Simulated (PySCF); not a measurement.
# C2HO (ethynyloxy radical): levels of theory compared

Wanted: a comparison of 6 runs (U-wB97M-V/cc-pVTZ, UB2PLYP/cc-pVTZ, UB3LYP/cc-pVTZ, UCAM-B3LYP/cc-pVTZ, UM06-2X/cc-pVTZ, UM06-L/cc-pVTZ) of C2HO (ethynyloxy radical). 

The calculation is run with PySCF 2.14.0.

1 further run of the same task is left out (set aside as unsound or not needed).

## Step 1: The system as given

C2HO has 4 atoms, charge 0, and is taken as a doublet. SMILES: `C#C[O]`. The coordinates come from a PBE0-D4/def2-TZVP relaxation.

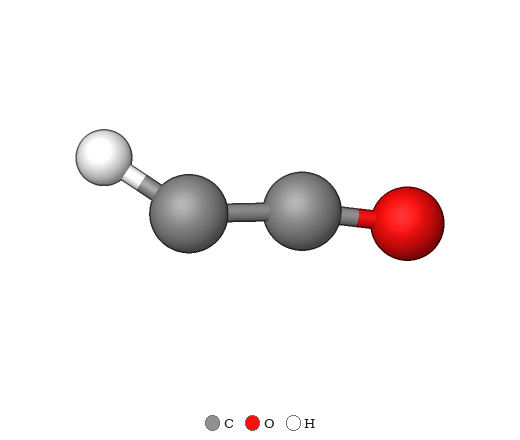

Viewed from a chosen angle; carbon grey, oxygen red, hydrogen white.

## Step 2: A single-point energy at U-wB97M-V/cc-pVTZ (run 1)

calc.py

```python
# C#C[O]
from pyscf import gto, dft

mol = gto.Mole()
mol.atom = 'C -0.562500 0.217400 -0.417800; C 0.342300 -0.396600 0.262400; O 1.068800 -1.106500 0.836800; H -0.793100 1.225500 -0.701600'
mol.basis = 'cc-pvtz'
mol.spin = 1
mol.verbose = 4
mol.max_memory = 1860
mol.build()

myscf = dft.UKS(mol, xc='wb97m-v')
myscf.conv_tol = 1e-10
myscf.nlcgrids.level = 1
myscf.grids.level = 5
myscf.kernel()
if not myscf.converged:
    myscf = myscf.newton().run(myscf.mo_coeff, myscf.mo_occ)

energy = myscf.e_tot
print('E = %.10f Eh' % energy)
```

Command:

```
$ OMP_NUM_THREADS=1 python calc.py
```

The program printed:

```text
PySCF version 2.14.0

[... 63 lines left out ...]
WARN: HOMO -0.240922844221226 >= LUMO -0.240922844221224
[... 62 lines left out ...]
converged SCF energy = -151.931204754362  <S^2> = 0.75901992  2S+1 = 2.0089997
E = -151.9312047544 Eh
```

Wall time 1.7 min (1 thread of Arm Neoverse V1, shared host); peak memory 0.59 GiB.

## Step 3: The energy at UB2PLYP/cc-pVTZ (run 2)

calc.py

```python
# C#C[O]
from pyscf import gto, dft, mp

mol = gto.M(
    atom='''
C   -0.562500   0.217400  -0.417800
C    0.342300  -0.396600   0.262400
O    1.068800  -1.106500   0.836800
H   -0.793100   1.225500  -0.701600
''',
    basis='cc-pvtz',
    max_memory=1860,
    verbose=4,
    spin=1,
)

calc0 = dft.UKS(mol)
calc0.xc = '0.53*HF + 0.47*B88, 0.73*LYP'
calc0.grids.level = 5
calc0.conv_tol = 1e-10
calc0.kernel()
if not calc0.converged:
    calc0 = calc0.newton().run(calc0.mo_coeff, calc0.mo_occ)

pt = mp.MP2(calc0, frozen=3).run()
e_final = calc0.e_tot + 0.27 * pt.e_corr
print('PT2 part  %.8f' % (0.27 * pt.e_corr))
print('E = %.10f Eh' % e_final)
```

Command:

```
$ OMP_NUM_THREADS=1 python calc.py
```

The program printed:

```text
PySCF version 2.14.0

[... 55 lines left out ...]
WARN: HOMO -0.245832960263691 >= LUMO -0.245832960263698
[... 66 lines left out ...]
converged SCF energy = -151.70063102847  <S^2> = 0.76976891  2S+1 = 2.0196722
[... 1 line left out ...]
******** <class 'pyscf.mp.ump2.UMP2'> ********
nocc = (np.int64(8), np.int64(7)), nmo = (101, 101)
frozen orbitals 3
E(UMP2) = -152.326205886688  E_corr = -0.625574858218355
E(SCS-UMP2) = -152.309156078769  E_corr = -0.608525050299412
E_corr(same-spin) = -0.164036284110708
E_corr(oppo-spin) = -0.461538574107647
PT2 part  -0.16890521
E = -151.8695362402 Eh
```

Wall time 33 s (1 thread of Arm Neoverse V1, shared host); peak memory 0.53 GiB.

Run 3 isn't shown in full; the table further down has it.

## Step 4: A single-point energy at UCAM-B3LYP/cc-pVTZ (run 4)

input.xyz

```xyz
4
C2HO
C     -0.562500     0.217400    -0.417800
C      0.342300    -0.396600     0.262400
O      1.068800    -1.106500     0.836800
H     -0.793100     1.225500    -0.701600
```

run.py

```python
from pyscf import gto, dft

mol = gto.M(
    atom='input.xyz',
    spin=1,
    charge=0,
    verbose=3,
    basis='cc-pvtz',
    max_memory=1860,
)

mf = dft.UKS(mol, xc='cam-b3lyp')
mf.grids.level = 5
mf.conv_tol = 1e-10
mf.kernel()
if not mf.converged:
    mf = mf.newton().run(mf.mo_coeff, mf.mo_occ)

etot = mf.e_tot
print(f'total energy: {etot:.8f} hartree')
```

Command:

```
$ OMP_NUM_THREADS=1 python run.py
```

The program printed:

```text
WARN: HOMO -0.25841153065412 >= LUMO -0.258411530654126

converged SCF energy = -151.914655374155  <S^2> = 0.76039344  2S+1 = 2.0103666
total energy: -151.91465537 hartree
```

Run time: 39 s. Hardware: 1 thread of Arm Neoverse V1, shared host; peak memory 0.53 GiB.

Run 5 isn't shown in full; the table further down has it.

## Step 5: The energy at UM06-L/cc-pVTZ (run 6)

job.py

```python
from pyscf import gto, dft

molecule = gto.M(
    atom=[
    ('C', (-0.562500, 0.217400, -0.417800)),
    ('C', (0.342300, -0.396600, 0.262400)),
    ('O', (1.068800, -1.106500, 0.836800)),
    ('H', (-0.793100, 1.225500, -0.701600)),
],
    verbose=3,
    max_memory=1860,
    basis='cc-pvtz',
    spin=1,
    charge=0,
)

myscf = dft.UKS(molecule, xc='m06-l')
myscf.conv_tol = 1e-10
myscf.grids.level = 5
myscf.kernel()
if not myscf.converged:
    myscf = myscf.newton().run(myscf.mo_coeff, myscf.mo_occ)

e_final = myscf.e_tot
print('Final energy', e_final)
```

Command:

```
$ OMP_NUM_THREADS=1 python job.py
```

The program printed:

```text
WARN: HOMO -0.27901371870734 >= LUMO -0.279013718707339

converged SCF energy = -151.965051248052  <S^2> = 0.75806418  2S+1 = 2.008048
Final energy -151.9650512480522
```

Run time: 60 s. Hardware: 1 thread of Arm Neoverse V1, shared host; peak memory 0.58 GiB.

## Step 6: All runs side by side

```csv
run,level,nlc grid,frozen core orbitals,energy (Eh),dipole moment (D),HOMO energy (eV),LUMO energy (eV),wall time
1,U-wB97M-V/cc-pVTZ,1,–,-151.931205,1.67,-9.62,-2.11,1.7 min
2,UB2PLYP/cc-pVTZ,–,3,-151.869536,1.77,-8.51,-2.58,33 s
3,UB3LYP/cc-pVTZ,–,–,-151.986438,1.65,-7.26,-4.66,27 s
4,UCAM-B3LYP/cc-pVTZ,–,–,-151.914655,1.70,-8.83,-3.14,39 s
5,UM06-2X/cc-pVTZ,–,–,-151.919076,1.77,-8.68,-3.32,67 s
6,UM06-L/cc-pVTZ,–,–,-151.965051,1.57,-6.31,-4.91,60 s
```

## Step 7: Outcome

| quantity | value |
| --- | --- |
| run 6: total energy | -151.96505 Eh |
| run 6: dipole moment | 1.57 D |
| run 6: HOMO energy (highest over α and β) | -6.31 eV |
| run 6: LUMO energy (lowest over α and β) | -4.91 eV |
| run 6: ⟨S²⟩ | 0.758 |

In words: The dipole moment (its size) runs from 1.57 D (UM06-L/cc-pVTZ) to 1.77 D (UB2PLYP/cc-pVTZ). A double hybrid's value is that of its SCF part. Totals of different functionals can't be ranked against each other. All runs together took 5.5 min, the longest 1.7 min.
